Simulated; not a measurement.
```sh
dft run in.yaml --threads 4 --pin off --events-out ev --progress --plain --max-ram 9574MiB
```

```yaml
crystal:
  periodic: [false, false, false]
  atoms:
    - {symbol: B, position_ang: [0.185922, -1.843261, 0.528282]}
    - {symbol: C, position_ang: [-0.869985, 1.598892, 1.176883]}
    - {symbol: H, position_ang: [-0.975180, -1.888486, 0.212373]}
    - {symbol: H, position_ang: [0.589257, -2.363131, 1.530209]}
    - {symbol: H, position_ang: [0.097969, 1.248189, 1.534735]}
    - {symbol: O, position_ang: [1.073622, -1.201415, -0.254500]}
    - {symbol: Si, position_ang: [0.897281, -0.358066, -1.670833]}
    - {symbol: H, position_ang: [-1.500163, 0.746451, 0.923052]}
    - {symbol: H, position_ang: [-0.727020, 2.221842, 0.294331]}
    - {symbol: H, position_ang: [-1.353139, 2.183996, 1.958541]}
    - {symbol: H, position_ang: [1.435788, 1.005659, -1.459607]}
    - {symbol: H, position_ang: [-0.535830, -0.296058, -2.055421]}
    - {symbol: H, position_ang: [1.681577, -1.054614, -2.718047]}
basis:
  gaussian: {orbitals: 6-31G}
hamiltonian: {xc: {name: B3LYP}, dispersion: d4}
```

Describe the molecule in this file.

It has 13 atoms: 1 carbon, 9 hydrogen, 1 boron, 1 oxygen and 1 silicon (CH₉BOSi). Judged by distances it falls into 2 fragments: BH5OSi, CH4. The point group is C1. Coordination: 1 B trigonal planar; 1 C tetrahedral; 1 O bent; 1 Si tetrahedral.

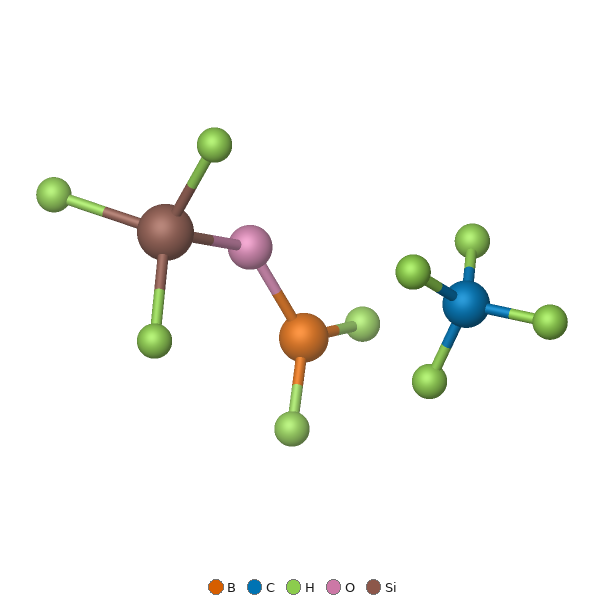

Timing: a run of the B3LYP-D4/6-31G calculation behind this (13 atoms in its input) took 1.1 s on 4 threads of Arm Neoverse N1. The host was shared, so the time is rough. The program was a development build.
